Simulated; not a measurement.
## ScIn$_{3}$: single-point calculation

ScIn$_{3}$ (Pm-3m, 4 atoms in the cell), computed with DFT PBEsol, scalar-relativistic, plane waves, PAW, no spin polarisation.

It belongs to a series of runs on one base structure; here: states of the whole zone by energy, transport at constant relaxation time. Figures and captions count atoms from 1; the log counts them from 0 in places.

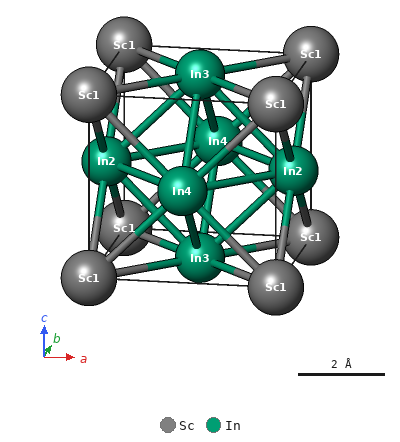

Figure 1. The input geometry (ball-and-stick view of the cell of the calculation, seen slightly off an axis; atoms are numbered from 1 in the order of the input). An atom can appear more than once, as a periodic image. Near neighbours in the periodic cell (some may lie outside the picture): Sc has 12 In at 3.15 Å; In has 8 In at 3.15 Å and 4 Sc at 3.15 Å.

**Input file**
```yaml
crystal:
  lattice:
    - [4.459997721, 0.0, 0.0]
    - [0.0, 4.459997721, 0.0]
    - [0.0, 0.0, 4.459997721]
  atoms:
    - { symbol: Sc, position: [0.0, 0.0, 0.0] }
    - { symbol: In, position: [0.0, 0.5, 0.5] }
    - { symbol: In, position: [0.5, 0.5, 0.0] }
    - { symbol: In, position: [0.5, 0.0, 0.5] }
basis:
  ecutwfc: 420
  ecutrho_ratio: 4
kpoints:
  mp_grid: { grid: [8, 8, 8] }
hamiltonian:
  xc: pbesol
scf:
  occupations: { method: gaussian, width: 0.05 }
output:
  forces: true
  stress: true
  eigenvalues: true
  states_by_energy: { minimum_broadening: 0.05 }
```

Hardware: 4 threads of Arm Neoverse V1, 24 GiB of memory available, shared host.

Launch command:
```bash
dft run input.yaml --threads 4 --pin off --max-ram 9216MiB --backend cpu --events-out ev --progress --plain --runs-dir out
```

**Output**
```
Engine: dft, aarch64-unknown-linux-gnu
Pseudopotentials: kind: paw
Pseudopotential: Sc, paw, valence charge 11, recommended cutoff 420 eV (normal), Sc.paw
Pseudopotential: In, paw, valence charge 13, recommended cutoff 420 eV (normal), In.paw
Functional definition: PBEsol
  exchange = pbesol_x
  correlation = pbesol_c
Crystal: 4 atoms, lattice volume = 88.716 Å³
Basis set: ecut = 420 eV, 1743 PW (Γ), exchange–correlation on 60×60×60 points (8 copies of the dense FFT grid, shifted against one another)
Bands: 30, of which v1, the nominal top of the filled ones, is band 25 counted from 1 (24 counted from 0)
Symmetry: 48 space group operations
Space group: Pm-3m (ITA 221), of the structure as read, at distance tolerance 4.5e-5 Å
k-points: 35 of 512
Non-local potential: Sc, projectors of the file, l = 0: 3, l = 1: 2, l = 2: 3, l = 3: 1
Non-local potential: In, projectors of the file, l = 0: 2, l = 1: 2, l = 2: 2, l = 3: 2
PAW form: soft (Blöchl's): semilocal exchange-correlation on the pseudo side does not see the compensation charge
PAW frozen core: Sc, regenerated for the run's functional, and the local potential with it (the file was generated under x = pbe(κ = 0.804, μ = 0.2195149727645171), c = pbe(β = 0.06672455060314922))
PAW frozen core: In, regenerated for the run's functional, and the local potential with it (the file was generated under x = pbe(κ = 0.804, μ = 0.2195149727645171), c = pbe(β = 0.06672455060314922))
PAW one-centre angular grid: Sc, 590 points (default); XC on 64 Gauss nodes
PAW one-centre angular grid: In, 590 points (default); XC on 64 Gauss nodes
Initial density: superposition of atomic densities (neutral atoms: chi_scale 0, normalization atom), corrected by the library's trained network
Initial wavefunctions: pseudopotential atomic-orbital guess
Functional: x = pbesol(κ = 0.804, μ = 0.12345679012345678), c = pbesol(β = 0.046)
SCF iter   1: F=—  HF=-18689.094880 eV  |F-HF|=—  |Δ(HF+E_count)|=         —  Δρ=4.48e-3  dr2=1.76e-2  ethr=1.77e-3  ⟨swp⟩=6.0  Hψ=4515  notcnv=0
preconditioner: auto → Resta (q_TF=auto, 2.480 Å⁻¹)  ε∞=4.8  [insulator: Δε(μ)=0.100 eV  Ē_g=13.087 eV  σ=0.050 eV  W_gap=0.68  n_scr=26 (ndim 8)  ℏωp=25.5 eV  f_vac=0.000  D(μ)=1.41/eV (n_scr^D=6)  ε∞_Penn≈4.8]
SCF iter   2: F=—  HF=-18689.089486 eV  |F-HF|=—  |Δ(HF+E_count)|=   5.39e-3  Δρ=1.88e-3  dr2=4.12e-3  ethr=3.52e-5  ⟨swp⟩=3.0  Hψ=2317  notcnv=0  defer=23
SCF iter   3: F=—  HF=-18689.088146 eV  |F-HF|=—  |Δ(HF+E_count)|=   1.34e-3  Δρ=4.13e-4  dr2=2.79e-4  ethr=8.24e-6  ⟨swp⟩=3.0  Hψ=1996  notcnv=0  defer=23
SCF iter   4: F=—  HF=-18689.088069 eV  |F-HF|=—  |Δ(HF+E_count)|=   7.70e-5  Δρ=6.89e-5  dr2=4.97e-6  ethr=5.58e-7  ⟨swp⟩=2.0  Hψ=1238  notcnv=0  defer=23
SCF iter   5: F=—  HF=-18689.088023 eV  |F-HF|=—  |Δ(HF+E_count)|=   4.55e-5  Δρ=2.17e-5  dr2=3.95e-7  ethr=9.94e-9  ⟨swp⟩=2.5  Hψ=1546  notcnv=0  defer=23
SCF iter   6: F=-18689.088023 eV  HF=-18689.088023 eV  |F-HF|=3.64e-12  |Δ(HF+E_count)|=   1.26e-8  Δρ=1.62e-6  dr2=1.40e-9  ethr=2.00e-10  ⟨swp⟩=7.0  Hψ=3710  notcnv=0
SCF 1 converged in 6 iterations: F = -18689.088023 eV  dr2 = 1.40e-9
  greatest PAW one-centre occupation: 0.998 electrons in one spin orbital (limit 2), on the Sc atom at site 0 (counted from 0), in its partial waves of l = 0
```

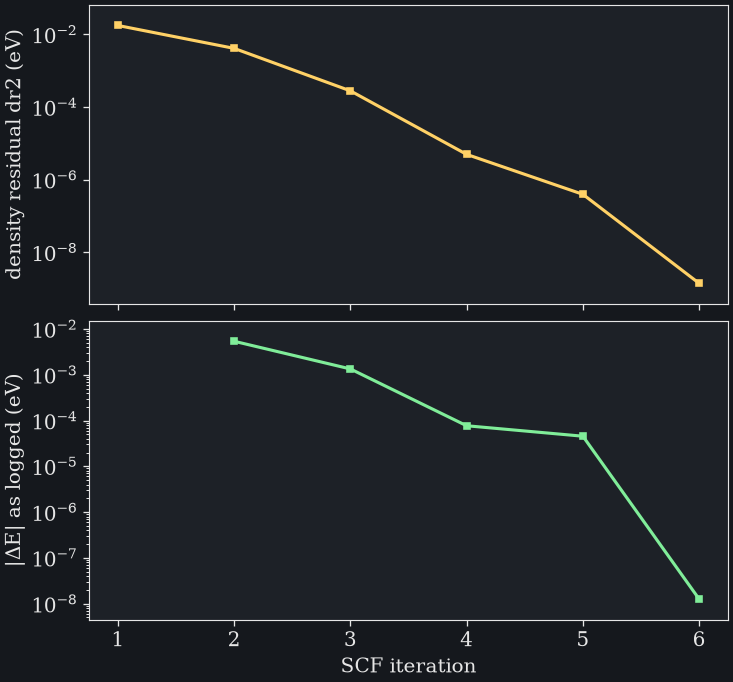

Figure 2. Convergence of the self-consistent field: density residual dr2 and size of the energy change against the SCF iteration. The residual falls at every step.

```
NSCF: frozen V_eff on 8 k-points
SCF converged after 6 iterations
Free energy (F): -18689.088023 eV
Harris-Foulkes:  -18689.088023 eV  (|F-HF|=3.64e-12)
Internal energy: -18689.086268 eV  (E = F + TS)
E sigma→0 (E₀):  -18689.087146 eV
Entropy (-TS):   -0.001756 eV (-0.439 meV/atom)
Fermi energy:    12.192650 eV
--- Per-component energies (eV) ---
  E_band       = -144.854730
  E_kinetic    = 993.556873
  E_local      = -3737.433781  (includes V_loc(G=0)·N_el)
  E_nonlocal   = 1186.752362
  E_hartree    = 1432.472123
  E_xc         = -747.631884
  E_vxc        = -433.149858  (∫ρ·V_xc dr)
  E_paw        = -13180.848664  (= ΣΔE_a)
  E_vpaw       = -1019.526007  (= ΣTr[D̂ρ^β])
  E_aug_tail   = 0.000085  (compensation charges beyond the density's cutoff)
  E_ewald      = -4636.790115
  E_core_change = 0.836733  (= ΣΔE_core)
  E_smearing   = -0.001756  (= −TS)
  E_closure    = -0.000000  (closes the sum)
  Σ components = -18689.088023   (vs F -18689.088023, Δ=0.00e0)
--- Forces (eV/Å), atoms counted from 1 ---
  atom   1  Sc    -0.00000000    -0.00000000     0.00000000
  atom   2  In     0.00000000     0.00000000     0.00000000
  atom   3  In    -0.00000000    -0.00000000    -0.00000000
  atom   4  In    -0.00000000    -0.00000000     0.00000000
  max |Σ_I F_I| component: 4.93e-29 eV/Å
--- Stress (GPa, compression-positive) ---
       -0.292102       0.000000       0.000000
        0.000000      -0.292102       0.000000
       -0.000000       0.000000      -0.292102
  P = ⅓ Tr σ = -0.2921 GPa (-2.921 kbar)
--- Band table (eV; the first three rows and the last of 35) ---
  k-point 0: bands = ["-37.5045", "-16.2468", "-16.2468", "-16.2468", "-2.8510", "-2.8247", "-2.8247", "-2.8247", "-2.5821", "-2.5821", "-2.3644", "-2.3644", "-2.3644", "-2.2606", "-2.2606", "-2.0674", "-2.0379", "-2.0379", "-2.0379", "2.1912", "9.5768", "9.5768", "10.1778", "10.1778", "10.1778", "13.5230", "13.5230", "13.5230", "14.6084", "15.0145"]
  k-point 1: bands = ["-37.5045", "-16.2485", "-16.2469", "-16.2469", "-2.8298", "-2.8191", "-2.7997", "-2.7997", "-2.5764", "-2.5631", "-2.3701", "-2.3639", "-2.3639", "-2.2766", "-2.2601", "-2.0820", "-2.0708", "-2.0708", "-2.0378", "2.3183", "8.3419", "9.6747", "10.2545", "10.2545", "11.1738", "13.4406", "13.4406", "13.5241", "14.3445", "14.8417"]
  k-point 2: bands = ["-37.5043", "-16.2525", "-16.2470", "-16.2470", "-2.8048", "-2.7723", "-2.7273", "-2.7273", "-2.5617", "-2.5113", "-2.3845", "-2.3640", "-2.3640", "-2.3227", "-2.2593", "-2.1605", "-2.1605", "-2.1228", "-2.0378", "2.6971", "6.8666", "9.9714", "10.4438", "10.4438", "12.0923", "13.2067", "13.3198", "13.3198", "13.5270", "14.8996"]
  k-point 34: bands = ["-37.5037", "-16.2543", "-16.2543", "-16.2543", "-2.6861", "-2.6861", "-2.6861", "-2.6666", "-2.5673", "-2.5673", "-2.5673", "-2.3469", "-2.3469", "-2.3469", "-2.2924", "-2.2924", "-2.0772", "-2.0772", "-2.0772", "7.2628", "7.2628", "7.2628", "7.9719", "9.1472", "9.1472", "9.1472", "13.4972", "14.0177", "14.0177", "14.9518"]
```

**Summary**

| quantity | value |
| --- | --- |
| outcome | converged |
| space group (tolerance 0.01 Å) | Pm-3m (221) |
| electrons treated | 50 |
| free energy | −18689.0880 eV |
| Fermi energy | 12.193 eV |
| gap on the k-point mesh | none (metallic) |
| pressure | −0.29 GPa |
| largest force (length of the vector) | under 0.001 eV/Å |
| wall time | 31 s (CPU time 2 min) |
| peak memory | 0.86 GiB |
